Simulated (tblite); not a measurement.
**Molecular dynamics of GaH2Cl4O (charge −1)**

- system: GaH2Cl4O, charge −1
- method: GFN1-xTB Langevin dynamics, gas phase (tblite 0.8.0)

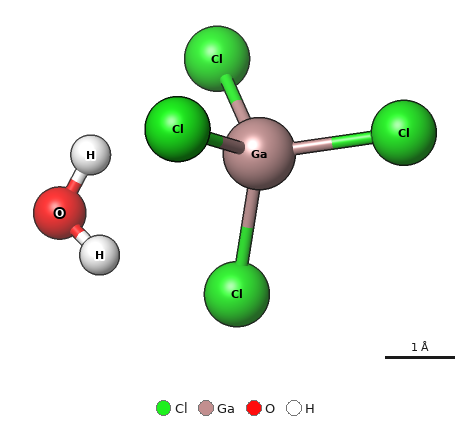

**Figure 1.** The structure as given in the input (ball-and-stick view, seen at a tilt). Sticks mark near contacts. Bond lengths as drawn: Cl–Ga 2.17 to 2.19 Å and H–O 0.97 Å.

Input file:
```
{"job": {"kind": "md", "xc": "GFN1-xTB", "basis": "xTB", "temperature": 200.0, "steps": 2000}, "charge": -1, "multiplicity": 1, "parts": [{"atoms": "0-4", "charge": -1, "multiplicity": 1}, {"atoms": "5-7", "charge": 0, "multiplicity": 1}]}
Cl    -1.045376     1.821508     0.637511
Ga     0.042086     0.059633    -0.031817
Cl     1.854319    -0.180368     1.170457
Cl     0.615421     0.313726    -2.128154
Cl    -1.204628    -1.709409     0.184044
O      3.306309     1.846640    -1.002474
H      3.103538     1.381033    -0.180728
H      2.584768     1.579817    -1.587121
```

The first line tells a small driver script what to run in tblite; the rest is the geometry in Å.

Run on 1 CPU thread, shared host.

Run as:
```bash
OMP_NUM_THREADS=1 python <driver script> task.json out
```

What the program printed:
```
t/fs     T/K      E/eV
    0.0   168.3   -671.24373
   75.0   209.6   -671.09734
  150.0   148.2   -671.16192
  225.0   232.6   -671.12344
  300.0   149.0   -671.08259
  375.0   177.7   -671.08358
  450.0   188.1   -671.06574
  525.0   247.1   -671.07934
  600.0   209.2   -671.10078
  675.0   286.5   -671.09507
  750.0   172.0   -671.05153
  825.0   218.0   -671.05799
  900.0   132.5   -670.92612
  975.0   204.9   -671.03907
```

Trajectory as extended XYZ (Å, eV, eV/Å), 14 frames, from step=0 to step=1950:
```
8
Properties=species:S:1:pos:R:3:forces:R:3 step=0 time_fs=0.0 energy=-671.24373 temperature=168.3
Cl   -2.2024    1.1824    1.0048    0.0030  -0.0070  -0.0010
Ga   -1.1150   -0.5794    0.3355    0.0030   0.0070   0.0070
Cl    0.6973   -0.8194    1.5377   -0.0010   0.0050   0.0030
Cl   -0.5416   -0.3253   -1.7609   -0.0130  -0.0080   0.0010
Cl   -2.3617   -2.3485    0.5513    0.0010   0.0020  -0.0100
O     2.1493    1.2076   -0.6352   -0.0040  -0.0030  -0.0040
H     1.9465    0.7420    0.1866    0.0050   0.0000   0.0040
H     1.4277    0.9407   -1.2198    0.0060   0.0040   0.0010
8
Properties=species:S:1:pos:R:3:forces:R:3 step=150 time_fs=75.0 energy=-671.09734 temperature=209.6
Cl   -2.1213    1.2621    1.0925   -0.2150   0.2230   0.2010
Ga   -1.1788   -0.5327    0.4369    0.7540  -0.2110  -0.2240
Cl    0.7518   -0.9244    1.4548   -0.1110   0.0990   0.1240
Cl   -0.6345   -0.3892   -1.6667    0.0850   0.2040  -0.3680
Cl   -2.2777   -2.3650    0.5141   -0.4790  -0.3600   0.2550
O     2.2657    1.0418   -0.6053    0.2890  -0.0650   0.3060
H     2.0896    0.3810    0.0839   -0.0680   0.1860  -0.0210
H     1.8837    0.6495   -1.3875   -0.2570  -0.0770  -0.2740
8
Properties=species:S:1:pos:R:3:forces:R:3 step=300 time_fs=150.0 energy=-671.16192 temperature=148.2
Cl   -2.1027    1.2920    1.1714    0.1730  -0.5010  -0.1140
Ga   -1.1353   -0.5669    0.4065   -0.0100   0.3880   0.2070
Cl    0.6913   -0.9898    1.5451    0.0180   0.1310  -0.0900
Cl   -0.6208   -0.1339   -1.6844   -0.0590  -0.1360   0.0980
Cl   -2.3567   -2.3429    0.6884   -0.1040   0.1300  -0.1390
O     2.2937    1.0111   -0.7637   -0.6300   0.5940  -1.1390
H     2.1922    0.3182   -0.1239   -0.2130  -0.5270   0.5120
H     1.4616    0.9908   -1.2998    0.8250  -0.0790   0.6650
8
Properties=species:S:1:pos:R:3:forces:R:3 step=450 time_fs=225.0 energy=-671.12344 temperature=232.6
Cl   -2.1389    1.1509    1.1514   -0.1390   0.1250   0.1270
Ga   -1.0333   -0.5841    0.4936   -0.0080  -0.2720  -0.1830
Cl    0.7681   -0.7349    1.7751   -0.3030  -0.0520  -0.3260
Cl   -0.5711   -0.1731   -1.6528   -0.0270  -0.2610   0.4360
Cl   -2.3208   -2.3961    0.6553    0.4120   0.4410  -0.0470
O     2.3340    0.8214   -0.7736    0.4660   0.5300   1.6020
H     2.1428    0.9214    0.1976    0.2030  -0.2330  -1.3500
H     1.5488    0.4094   -1.1240   -0.6040  -0.2780  -0.2590
8
Properties=species:S:1:pos:R:3:forces:R:3 step=600 time_fs=300.0 energy=-671.08259 temperature=149.0
Cl   -2.1630    1.0305    1.2227   -0.3820   0.6480   0.1770
Ga   -0.9672   -0.5991    0.5738    0.2780  -0.1390  -0.5890
Cl    0.7922   -0.6721    1.8319    0.1890  -0.1410   0.0090
Cl   -0.4373   -0.4222   -1.5702    0.1980   0.2410   0.1040
Cl   -2.2075   -2.3446    0.5130   -0.2290  -0.5700   0.2680
O     2.4853    1.0453   -0.8551   -0.0970  -0.6710   0.5630
H     2.3995    0.2913   -0.2217   -0.1210   0.8840  -0.7360
H     1.6048    1.1818   -1.2359    0.1640  -0.2510   0.2030
8
Properties=species:S:1:pos:R:3:forces:R:3 step=750 time_fs=375.0 energy=-671.08358 temperature=177.7
Cl   -2.2290    1.1218    1.2153    0.2070  -0.1660  -0.2230
Ga   -0.9661   -0.5514    0.4917   -0.3810   0.3410   0.3350
Cl    0.7422   -0.6745    1.8048    0.2850  -0.0020   0.1080
Cl   -0.3488   -0.3826   -1.5654    0.2200   0.2660  -0.3490
Cl   -2.1438   -2.3458    0.5950   -0.2280  -0.3670   0.0990
O     2.6005    1.1767   -0.9852   -1.6150  -0.1730  -2.3120
H     2.4522    0.8800   -0.1077   -0.2660  -0.4260   1.1510
H     1.7543    0.8991   -1.4933    1.7780   0.5280   1.1910
8
Properties=species:S:1:pos:R:3:forces:R:3 step=900 time_fs=450.0 energy=-671.06574 temperature=188.1
Cl   -2.2650    1.2601    1.1005    0.2180  -0.5430  -0.1640
Ga   -1.0390   -0.5268    0.5621   -0.5820  -0.0910   0.1000
Cl    0.6792   -0.5255    1.8958   -0.0790  -0.1560   0.0550
Cl   -0.2396   -0.2888   -1.4500   -0.2230  -0.0770  -0.1710
Cl   -2.2702   -2.4319    0.5404    0.4850   0.7680   0.1300
O     2.3839    1.1426   -1.1251   -0.7150  -0.3570  -0.4400
H     2.3829    0.8501   -0.2009   -0.2680   0.0070  -0.4520
H     1.5548    0.7678   -1.5595    1.1640   0.4480   0.9430
8
Properties=species:S:1:pos:R:3:forces:R:3 step=1050 time_fs=525.0 energy=-671.07934 temperature=247.1
Cl   -2.4260    1.0962    1.0761   -0.3090   0.4470   0.2210
Ga   -1.0640   -0.4933    0.6511   -0.2810  -0.5750  -0.4450
Cl    0.5908   -0.4990    2.0366    0.0890  -0.0940   0.0680
Cl   -0.3575   -0.1387   -1.4044    0.1410  -0.1230   0.1120
Cl   -2.2948   -2.3640    0.6481    0.4250   0.3360   0.0600
O     2.6162    1.2011   -1.3558   -0.6480  -0.4750   0.7210
H     2.1311    1.5164   -0.5704    0.3650   0.0440  -0.5140
H     2.2203    0.3129   -1.4442    0.2180   0.4400  -0.2240
8
Properties=species:S:1:pos:R:3:forces:R:3 step=1200 time_fs=600.0 energy=-671.10078 temperature=209.2
Cl   -2.5136    1.1087    1.1287   -0.2990   0.4300   0.2150
Ga   -1.1623   -0.4757    0.6711    0.6850   0.0990  -0.3410
Cl    0.5438   -0.6189    2.0247   -0.0420   0.0740   0.0670
Cl   -0.3183   -0.0347   -1.3394    0.0520  -0.0600   0.0980
Cl   -2.1983   -2.3363    0.6569   -0.2790  -0.5190  -0.0430
O     2.7431    1.2397   -1.6080   -1.1490  -1.1810   0.0730
H     2.3032    1.9043   -1.0677    0.0510  -0.0860  -0.0590
H     2.0843    0.4763   -1.6091    0.9810   1.2430  -0.0110
8
Properties=species:S:1:pos:R:3:forces:R:3 step=1350 time_fs=675.0 energy=-671.09507 temperature=286.5
Cl   -2.6290    1.2375    1.0922    0.3790  -0.6890  -0.2020
Ga   -1.2329   -0.4745    0.5423   -0.2070   0.8340   0.2680
Cl    0.3482   -0.5328    2.0239    0.1620   0.0540   0.1950
Cl   -0.2880    0.0908   -1.3440   -0.2260  -0.1350  -0.0750
Cl   -2.1308   -2.4218    0.5529   -0.2500  -0.1180  -0.1420
O     2.5185    1.0156   -1.9332    0.7720   0.2560   0.3780
H     2.8486    1.1249   -1.0229   -0.4790  -0.1640  -0.6390
H     1.6087    0.6882   -1.8812   -0.1510  -0.0390   0.2170
8
Properties=species:S:1:pos:R:3:forces:R:3 step=1500 time_fs=750.0 energy=-671.05153 temperature=172.0
Cl   -2.7834    1.1850    1.0041    0.3790  -0.7140  -0.1610
Ga   -1.3147   -0.5138    0.5618   -0.1170   1.0210   0.2600
Cl    0.1312   -0.3867    2.2382   -0.3190  -0.2830  -0.3130
Cl   -0.2174    0.2181   -1.2163   -0.0880  -0.2300   0.0660
Cl   -2.3369   -2.3906    0.1958    0.1810   0.2070   0.1130
O     2.6793    0.7683   -2.2728   -0.3380   0.2310  -0.9490
H     2.7512    0.4624   -1.3871    0.2400  -0.3130   1.0580
H     1.7258    0.6822   -2.4271    0.0620   0.0820  -0.0740
8
Properties=species:S:1:pos:R:3:forces:R:3 step=1650 time_fs=825.0 energy=-671.05799 temperature=218.0
Cl   -2.9456    0.9475    1.1295   -0.3170   0.5560   0.0110
Ga   -1.3327   -0.3526    0.6462    0.4110  -0.5560  -0.2930
Cl   -0.0243   -0.4856    2.3962   -0.0280  -0.0680  -0.1350
Cl   -0.0875    0.1273   -1.1368   -0.1090   0.0890   0.2540
Cl   -2.3207   -2.2491    0.1267    0.1710  -0.0310   0.0990
O     3.1202    0.5997   -2.4367    0.0660  -0.0880   0.0550
H     3.3303    0.5105   -1.5061    0.0800   0.0760   0.0830
H     2.2434    0.2122   -2.4980   -0.2730   0.0220  -0.0750
8
Properties=species:S:1:pos:R:3:forces:R:3 step=1800 time_fs=900.0 energy=-670.92612 temperature=132.5
Cl   -3.0252    0.8854    1.2211   -0.3670   0.5980  -0.1580
Ga   -1.3831   -0.3448    0.6611    0.6000  -0.5850  -0.5700
Cl   -0.1522   -0.4784    2.4202    0.3340  -0.0620   0.3170
Cl    0.0885    0.0988   -1.0387   -0.5620   0.0230   0.4400
Cl   -2.2855   -2.3032    0.2474    0.1270   0.0230  -0.0960
O     3.3762    0.5779   -2.5882   -0.0750  -0.3480   0.6080
H     3.8201    0.3555   -1.7513   -0.3330   0.1690  -0.5380
H     2.4561    0.2870   -2.4651    0.2770   0.1820  -0.0020
8
Properties=species:S:1:pos:R:3:forces:R:3 step=1950 time_fs=975.0 energy=-671.03907 temperature=204.9
Cl   -2.9366    1.0475    0.9729    0.0850  -0.1580  -0.0050
Ga   -1.4020   -0.4913    0.6767    0.3600   0.4390   0.7070
Cl   -0.1190   -0.6223    2.5271   -0.3660  -0.0050  -0.3710
Cl   -0.0301    0.2389   -0.8466    0.0780  -0.0770  -0.2650
Cl   -2.2988   -2.4047    0.3165   -0.0570  -0.1870  -0.1320
O     3.2525    0.4625   -2.7502   -0.7750   0.2110  -0.9210
H     3.6360    0.2993   -1.9069    0.2100  -0.1660   0.8720
H     2.2876    0.4956   -2.6351    0.4660  -0.0570   0.1150
```

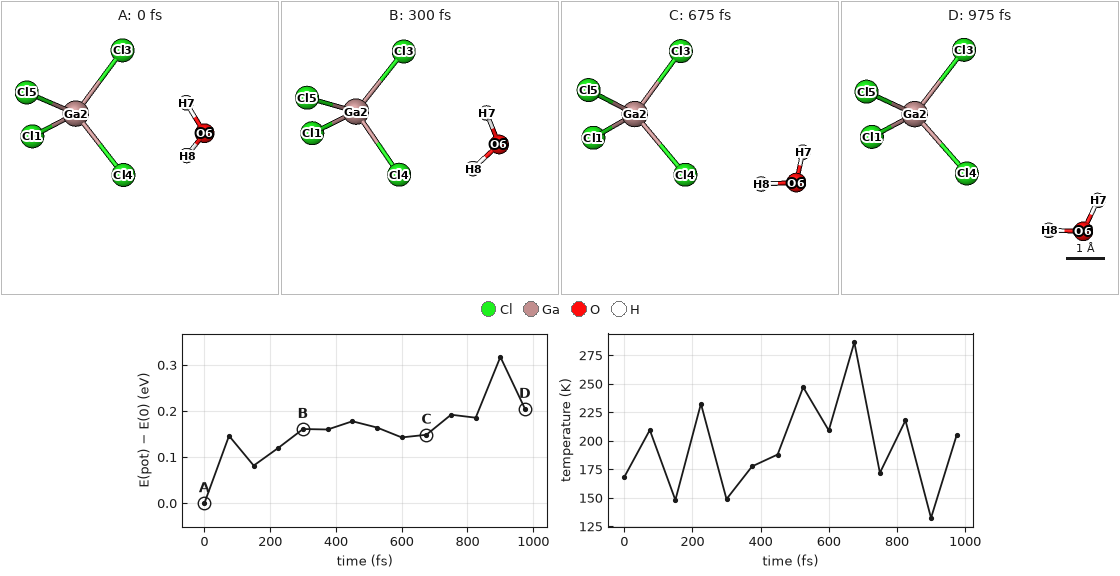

**Figure 2.** Frames of the molecular dynamics (ball-and-stick, seen at an oblique angle) above the curves, on which the letters mark them. The trajectory kept here has 14 frames over 975 fs. The temperature starts at 168 K, ranges from 132 to 286 K and averages 210 K over the second half. The potential energy ends 0.205 eV above its first value. After an unweighted best fit of the last frame on the first, the root-mean-square displacement is 1.39 Å.

Results in brief:

| quantity | value |
| --- | --- |
| outcome | finished |
| mean temperature over the second half | 210 K |
| trajectory | 14 frames kept, 975 fs |
| wall time | 23 s |
| peak memory | 0.27 GiB |

Hardware: one thread of Arm Neoverse N1. The machine was shared with other jobs.
